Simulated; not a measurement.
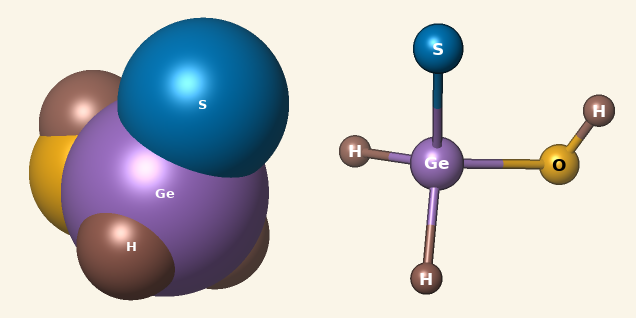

The same structure drawn twice, from different directions.

State: charge −1, singlet. The computed structure is the end point of a PBE0-D4/def2-TZVPD optimisation. No frequency run is at hand to confirm it as a minimum.

Give the formula.

GeH₃OS⁻, 6 atoms: 1 germanium, 3 hydrogen, 1 oxygen and 1 sulfur.

What is its SMILES?

[OH][GeH2][S-]

Time and hardware: the PBE0-D4/def2-TZVPD relaxation behind this (6 atoms in its input) took 34 s on 2 threads of Arm Neoverse V1. The host was shared, so the time is rough. The program was a development build.
